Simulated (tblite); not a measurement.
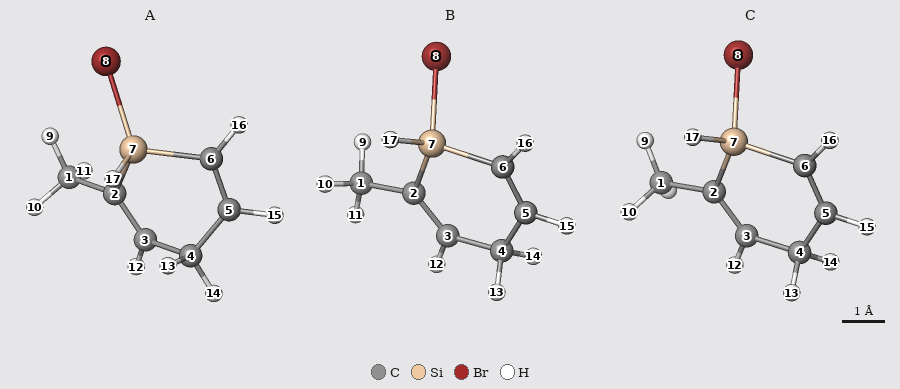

3 geometries from one relaxation of C6H9BrSi, in shuffled order. A ball-and-stick model, seen at a tilt.

All numbers below come from tblite 0.8.0, GFN2-xTB geometry optimisation, gas phase. 

Q: Order the frames from highest to lowest energy.

A: A, C, B. They are steps 0, 63, 137, at +8.46 kcal/mol, +1.15 kcal/mol relative to the last. H11 moves most after the best rigid fit: 1.33 Å. By element the largest moves are H 1.33 Å, Br 1.03 Å, C 0.51 Å, Si 0.16 Å. Among the contacts that change: C1–H9 1.125 → 1.090 Å, Si7–Br8 2.211 → 2.243 Å, C4–H14 1.116 → 1.098 Å, C6–Si7 1.879 → 1.861 Å. Among the angles between lasting bonds that change: Br8–Si7–H17 114.7° → 103.6°, C6–Si7–H17 104.1° → 115.0°, C4–C5–H15 122.4° → 113.1°. Among other motions, torsion angles change about C1–C2 by about 60°, C3–C4 by about 45°, C4–C5 by about 45°. After 137 geometry steps the energy has fallen by 8.46 kcal/mol. The run took 1.3 s on 1 thread of Arm Neoverse V1, with other jobs on the host.
